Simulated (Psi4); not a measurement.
## AlH2F: property calculation

System: AlH2F.
Method: CASSCF/aug-cc-pVDZ, RHF (Psi4 1.11).

The geometry comes from this level: GFN2-xTB.

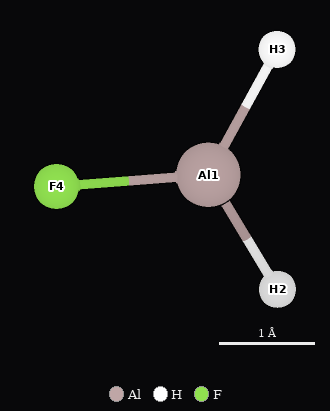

**Figure 1.** The structure (ball-and-stick view, seen at a tilt; atoms are numbered from 1 in the order of the input). Sticks mark near contacts. Bond lengths as drawn: Al–F 1.64 Å and Al–H 1.53 Å.

**The input (job.in)**
```
memory 1600 MB

molecule {
  0 1
  Al     0.019600     0.032680     0.000940
  H      1.546910    -0.017870     0.014080
  H     -0.738990     1.358820    -0.019420
  F     -0.827520    -1.373630     0.004400
  units angstrom
  symmetry c1
}

set {
  basis               aug-cc-pVDZ
  reference           rhf
  puream              true
  scf_type            df
  restricted_docc     [11]
  active              [2]
  mcscf_type          df
  mcscf_maxiter       80
  mcscf_r_convergence 0.0001
  mcscf_e_convergence 1e-06
  nat_orbs            true
}

result, w = energy('casscf', return_wfn=True)
oeprop(w, 'DIPOLE', 'QUADRUPOLE', 'MULLIKEN_CHARGES', 'LOWDIN_CHARGES')
```

Run on 1 thread of Intel Xeon (Granite Rapids), 64 GiB of memory available, shared host.

Command:
```bash
psi4 job.in job.out -n 1
```

**What the program printed**
```
Psi4 1.11 release

   => Loading Basis Set <=

    Name: AUG-CC-PVDZ
    Role: ORBITAL
    Keyword: BASIS

         ---------------------------------------------------------
                                   SCF
                              RHF Reference
                        1 Threads,   1525 MiB Core
         ---------------------------------------------------------

  ==> Geometry <==

    Molecular point group: c1
    Full point group: C1

    Geometry (in Angstrom), charge = 0, multiplicity = 1:

       Center              X                  Y                   Z               Mass
    ------------   -----------------  -----------------  -----------------  -----------------
         AL           0.319179146825     0.529883514044    -0.001217986404    26.981538530000
         H            1.846489146825     0.479333514044     0.011922013596     1.007825032230
         H           -0.439410853175     1.856023514044    -0.021577986404     1.007825032230
         F           -0.527940853175    -0.876426485956     0.002242013596    18.998403162730

  Running in c1 symmetry.

  Rotational constants: A =      4.69737  B =      0.49641  C =      0.44896 [cm^-1]
  Rotational constants: A = 140823.55218  B =  14882.00547  C =  13459.62020 [MHz]
  Nuclear repulsion =   50.398213572615205

  Charge       = 0
  Multiplicity = 1
  Electrons    = 24
  Nalpha       = 12
  Nbeta        = 12

  ==> Algorithm <==

  SCF Algorithm Type is DF.
  DIIS enabled.
  MOM disabled.
  Fractional occupation disabled.
  Guess Type is SAD.
  Energy threshold   = 1.00e-08
  Density threshold  = 1.00e-08
  Integral threshold = 1.00e-12

  ==> Primary Basis <==

  Basis Set: AUG-CC-PVDZ
    Blend: AUG-CC-PVDZ
    Number of shells: 30
    Number of basis functions: 68
    Number of Cartesian functions: 72
    Spherical Harmonics?: true
    Max angular momentum: 2

   => Loading Basis Set <=

    Name: (AUG-CC-PVDZ AUX)
    Role: JKFIT
    Keyword: DF_BASIS_SCF

  ==> Integral Setup <==

  DFHelper Memory: AOs need 0.011 GiB; user supplied 1.118 GiB.
  SCF_SUBTYPE=INCORE selected. In-core MEM_DF algorithm will be used.
  Using in-core AOs.

  ==> MemDFJK: Density-Fitted J/K Matrices <==

    J tasked:                   Yes
    K tasked:                   Yes
    wK tasked:                   No
    Memory [MiB]:              1144
    Algorithm:                 Core
    Schwarz Cutoff:           1E-12
    Mask sparsity (%):       0.0000
    Fitting Condition:        1E-10

   => Auxiliary Basis Set <=

  Basis Set: (AUG-CC-PVDZ AUX)
    Blend: AUG-CC-PVDZ-JKFIT
    Number of shells: 92
    Number of basis functions: 278
    Number of Cartesian functions: 321
    Spherical Harmonics?: true
    Max angular momentum: 3

  Minimum eigenvalue in the overlap matrix is 1.8866999855E-03.
  Reciprocal condition number of the overlap matrix is 3.1372223221E-04.
    Using symmetric orthogonalization.

  ==> Pre-Iterations <==

  SCF Guess: Superposition of Atomic Densities via on-the-fly atomic UHF (no occupation information).

   -------------------------
    Irrep   Nso     Nmo
   -------------------------
     A         68      68
   -------------------------
    Total      68      68
   -------------------------

  ==> Iterations <==

                           Total Energy        Delta E     RMS |[F,P]|

   @DF-RHF iter SAD:  -341.68928352340197   -3.41689e+02   0.00000e+00
   @DF-RHF iter   1:  -342.54280853524534   -8.53525e-01   5.47454e-03 ADIIS/DIIS
   @DF-RHF iter   2:  -342.57154315796777   -2.87346e-02   3.86995e-03 ADIIS/DIIS
   @DF-RHF iter   3:  -342.59217381035864   -2.06307e-02   1.52802e-04 ADIIS/DIIS
   @DF-RHF iter   4:  -342.59229640095845   -1.22591e-04   1.44668e-05 DIIS
   @DF-RHF iter   5:  -342.59229779168408   -1.39073e-06   2.64290e-06 DIIS
   @DF-RHF iter   6:  -342.59229782277714   -3.10931e-08   5.19444e-07 DIIS
   @DF-RHF iter   7:  -342.59229782424205   -1.46491e-09   1.18319e-07 DIIS
   @DF-RHF iter   8:  -342.59229782432220   -8.01492e-11   2.61513e-08 DIIS
   @DF-RHF iter   9:  -342.59229782432737   -5.17275e-12   3.48789e-09 DIIS
  Energy and wave function converged.

  ==> Post-Iterations <==

    Orbital Energies [Eh]
    ---------------------

    Doubly Occupied:

       1A    -58.501354     2A    -26.267010     3A     -4.916791
       4A     -3.232324     5A     -3.230454     6A     -3.229067
       7A     -1.546072     8A     -0.683949     9A     -0.627248
      10A     -0.622175    11A     -0.538706    12A     -0.445214

    Virtual:

      13A      0.019643    14A      0.032312    15A      0.034025
      16A      0.042623    17A      0.076015    18A      0.090904
      19A      0.107562    20A      0.124533    21A      0.145781
      22A      0.147282    23A      0.164524    24A      0.165457
      25A      0.174516    26A      0.287813    27A      0.299504
      28A      0.303161    29A      0.337770    30A      0.357005
      31A      0.361523    32A      0.369130    33A      0.386831
      34A      0.399075    35A      0.402550    36A      0.462312
      37A      0.483522    38A      0.525599    39A      0.568081
      40A      0.576466    41A      0.589579    42A      0.660123
      43A      0.706809    44A      0.830688    45A      0.867881
      46A      0.960615    47A      1.163439    48A      1.220425
      49A      1.411604    50A      1.426176    51A      1.529340
      52A      1.537297    53A      1.604448    54A      1.755592
      55A      1.824410    56A      1.892164    57A      1.916617
      58A      1.961339    59A      2.083559    60A      2.133762
      61A      2.203514    62A      2.205687    63A      2.939409
      64A      4.915126    65A      4.937198    66A      5.003392
      67A      5.072086    68A      5.073816

    Final Occupation by Irrep:
              A
    DOCC [    12 ]
    NA   [    12 ]
    NB   [    12 ]

  @DF-RHF Final Energy:  -342.59229782432737

   => Energetics <=

    Nuclear Repulsion Energy =             50.3982135726152052
    One-Electron Energy =                -578.3002985011664805
    Two-Electron Energy =                 185.3097871042239149
    Total Energy =                       -342.5922978243273747

Computation Completed

Properties will be evaluated at   0.000000,   0.000000,   0.000000 [a0]

Properties computed using the SCF density matrix

 Multipole Moments:

 ------------------------------------------------------------------------------------
     Multipole            Electronic (a.u.)      Nuclear  (a.u.)        Total (a.u.)
 ------------------------------------------------------------------------------------

 L = 1.  Multiply by 2.5417464519 to convert [e a0] to [Debye]
 Dipole X            :         -1.2336867            1.5211152            0.2874286
 Dipole Y            :         -2.0471195            2.5246823            0.4775628
 Dipole Z            :          0.0118247           -0.0100376            0.0017871
 Magnitude           :                                                    0.5573909

 ------------------------------------------------------------------------------------

	total time  =          1 seconds =       0.02 minutes
  Constructing Basis Sets for MCSCF...

   => Loading Basis Set <=

    Name: (AUG-CC-PVDZ AUX)
    Role: JKFIT
    Keyword: DF_BASIS_SCF

         ---------------------------------------------------------
                Multi-Configurational Self-Consistent Field
                            (a 'D E T C I' module)

         ---------------------------------------------------------

   ==> Parameters <==

    EX LEVEL       =        2      H0 BLOCKSIZE  =     1000
    VAL EX LEVEL   =        0      H0 GUESS SIZE =     1000
    H0COUPLINGSIZE =        0      H0 COUPLING   =       NO
    MAXITER        =       12      NUM PRINT     =       20
    NUM ROOTS      =        1      ICORE         =        1
    PRINT LVL      =        1      FCI           =      YES
    R CONV         = 1.00e-07      MIXED         =      YES
    E CONV         = 1.00e-06      MIXED4        =      YES
    R4S            =       NO      REPL OTF      =       NO
    DIAG METHOD    =      SEM      FOLLOW ROOT   =        0
    PRECONDITIONER = DAVIDSON      UPDATE        = DAVIDSON
    S              =   0.0000      Ms0           =      YES
    GUESS VECTOR   =  H0BLOCK      OPENTYPE      =     NONE
    COLLAPSE SIZE  =        1      HD AVG        = EVANGELISTI
    MAX NUM VECS   =       13      REF SYM       =     AUTO
    IOPEN        =       NO

    EX ALLOW       =  1  1
    STATE AVERAGE  =  0(1.00)

   ==> CI Orbital and Space information <==

   ------------------------------------
               Space    Total     A
   ------------------------------------
                 Nso       68    68
                 Nmo       68    68
               Ndocc       12    12
               Nsocc        0     0
   ------------------------------------
               MCSCF Spaces
   ------------------------------------
         Frozen DOCC        0     0
     Restricted DOCC       11    11
              Active        2     2
     Restricted UOCC       55    55
         Frozen UOCC        0     0
   ------------------------------------

   ==> Setting up CI strings <==

    There are 2 alpha and 2 beta strings
    The CI space requires 4 (4.00E+00) determinants and 1 blocks

   ==> Setting up DF-MCSCF integrals <==

  DFHelper Memory: AOs need 0.011 GiB; user supplied 1.192 GiB.
  SCF_SUBTYPE=INCORE selected. In-core MEM_DF algorithm will be used.
  Using in-core AOs.

  ==> MemDFJK: Density-Fitted J/K Matrices <==

    J tasked:                   Yes
    K tasked:                   Yes
    wK tasked:                   No
    Memory [MiB]:              1220
    Algorithm:                 Core
    Schwarz Cutoff:           1E-12
    Mask sparsity (%):       0.0000
    Fitting Condition:        1E-10

   => Auxiliary Basis Set <=

  Basis Set: (AUG-CC-PVDZ AUX)
    Blend: AUG-CC-PVDZ-JKFIT
    Number of shells: 92
    Number of basis functions: 278
    Number of Cartesian functions: 321
    Spherical Harmonics?: true
    Max angular momentum: 3

  DFHelper Memory: AOs need 0.011 GiB; user supplied 1.192 GiB.
  SCF_SUBTYPE=INCORE selected. In-core MEM_DF algorithm will be used.
  Using in-core AOs.

   ==> Starting DF-MCSCF iterations <==

           Iter         Total Energy       Delta E   Orb RMS    CI RMS  NCI NORB
   @DF-MCSCF  1:   -342.592310543412   -1.2719e-05  6.83e-06  4.76e-16    1    1  Initial CI
      Warning! Maxstep = 1.16, scaling to 0.50
   @DF-MCSCF  2:   -342.593338437675   -1.0279e-03  1.15e-04  1.14e-14    2    1  TS
   @DF-MCSCF  3:   -342.593754240825   -4.1580e-04  5.75e-05  6.35e-08    1    1  TS
   @DF-MCSCF  4:   -342.593842429330   -8.8189e-05  3.50e-05  2.11e-14    2    1  TS, DIIS
   @DF-MCSCF  5:   -342.593877718661   -3.5289e-05  3.32e-05  2.11e-14    2    1  TS, DIIS
   @DF-MCSCF  6:   -342.593896462737   -1.8744e-05  4.28e-05  2.20e-14    2    1  TS, DIIS
   @DF-MCSCF  7:   -342.593902950800   -6.4881e-06  3.88e-05  1.96e-14    2    1  TS, DIIS
   @DF-MCSCF  8:   -342.593899260581    3.6902e-06  3.49e-05  1.72e-14    2    1  TS, DIIS
   @DF-MCSCF  9:   -342.593884122103    1.5138e-05  1.10e-05  2.01e-14    2    1  TS, DIIS
   @DF-MCSCF 10:   -342.593883291737    8.3037e-07  2.84e-06  1.58e-14    2    1  TS, DIIS

          @DF-MCSCF has converged!

   @DF-MCSCF Final Energy: -342.593883291736972

   Computing CI Natural Orbitals

   ==> Starting CI iterations <==

    H0 Block Eigenvalue = -342.59388329

    Simultaneous Expansion Method (Block Davidson Method)
    Using 1 initial trial vectors

     Iter   Root       Total Energy       Delta E      C RMS

   @CI  0:     0   -342.593883291737   -1.3007E+00   1.4805E-13
    Warning: Norm of correction (root 0) is < 1.0E-13
   @CI  1:     0   -342.593883291737   0.0000E+00   1.3333E-16 c

   ==> Energetics <==

    SCF energy =         -342.592297824327375
    Total MCSCF energy = -342.593883291736972

   ==> MCSCF root 0 information <==

    MCSCF Root 0 energy =  -342.593883291736972

   Active Space Natural occupation numbers:

         A   1.998017         A   0.001983

   The 4 most important determinants:

    *   1   -0.999504  (    0,    0)  12AX
    *   2    0.031485  (    1,    1)  13AX

Properties will be evaluated at   0.000000,   0.000000,   0.000000 [a0]

Properties computed using the CASSCF density matrix

 Multipole Moments:

 ------------------------------------------------------------------------------------
     Multipole            Electronic (a.u.)      Nuclear  (a.u.)        Total (a.u.)
 ------------------------------------------------------------------------------------

 L = 1.  Multiply by 2.5417464519 to convert [e a0] to [Debye]
 Dipole X            :         -1.2344597            1.5211152            0.2866555
 Dipole Y            :         -2.0483901            2.5246823            0.4762922
 Dipole Z            :          0.0117922           -0.0100376            0.0017546
 Magnitude           :                                                    0.5559036

 ------------------------------------------------------------------------------------

Properties will be evaluated at   0.000000,   0.000000,   0.000000 [a0]
OEProp: No title given, name of density matrix used for the following properties is 'T'

 Multipole Moments:

 ------------------------------------------------------------------------------------
     Multipole            Electronic (a.u.)      Nuclear  (a.u.)        Total (a.u.)
 ------------------------------------------------------------------------------------

 L = 1.  Multiply by 2.5417464519 to convert [e a0] to [Debye]
 Dipole X            :         -1.2344597            1.5211152            0.2866555
 Dipole Y            :         -2.0483901            2.5246823            0.4762922
 Dipole Z            :          0.0117922           -0.0100376            0.0017546
 Magnitude           :                                                    0.5559036

 L = 2.  Multiply by 1.3450342976 to convert [e a0^2] to [Debye ang]
 Quadrupole XX       :        -42.5383573           26.5525712          -15.9857861
 Quadrupole XY       :        -23.2795973           22.9708758           -0.3087215
 Quadrupole XZ       :         -0.0997565            0.0563828           -0.0433737
 Quadrupole YY       :        -67.1546878           50.8440689          -16.3106190
 Quadrupole YZ       :          0.2632576           -0.2157257            0.0475318
 Quadrupole ZZ       :        -10.8800109            0.0024007          -10.8776102
 Traceless XX        :         -2.3473386            0.7528910           -1.5944477
 Traceless YY        :        -26.9636691           25.0443886           -1.9192805
 Traceless ZZ        :         29.3110078          -25.7972796            3.5137282

 ------------------------------------------------------------------------------------
  Mulliken Charges: (a.u.)
   Center  Symbol    Alpha    Beta     Spin     Total
       1    AL     6.09956  6.09956  0.00000  0.80087
       2     H     0.50686  0.50686  0.00000 -0.01372
       3     H     0.50681  0.50681  0.00000 -0.01362
       4     F     4.88677  4.88677  0.00000 -0.77354

   Total alpha = 12.00000, Total beta = 12.00000, Total charge = -0.00000

  Lowdin Charges: (a.u.)
   Center  Symbol    Alpha    Beta     Spin     Total
       1    AL     6.04893  6.04893  0.00000  0.90215
       2     H     0.60182  0.60182  0.00000 -0.20365
       3     H     0.60186  0.60186  0.00000 -0.20373
       4     F     4.74739  4.74739  0.00000 -0.49477

  Total alpha = 12.00000, Total beta = 12.00000, Total charge = -0.00000

    Psi4 run time: 0:00:01.22
```

**Summary**

```csv
quantity,value
outcome,converged
total energy,−342.593883 hartree
SCF energy,−342.592298 hartree
CASSCF energy,−342.593883 hartree
correlation energy,−0.001585 hartree
basis functions,68
wall time,1.9 s
peak memory,0.27 GiB
```

**Notes**

The record of the run, not the program, notes: active space taken by orbital order; may be a local solution.
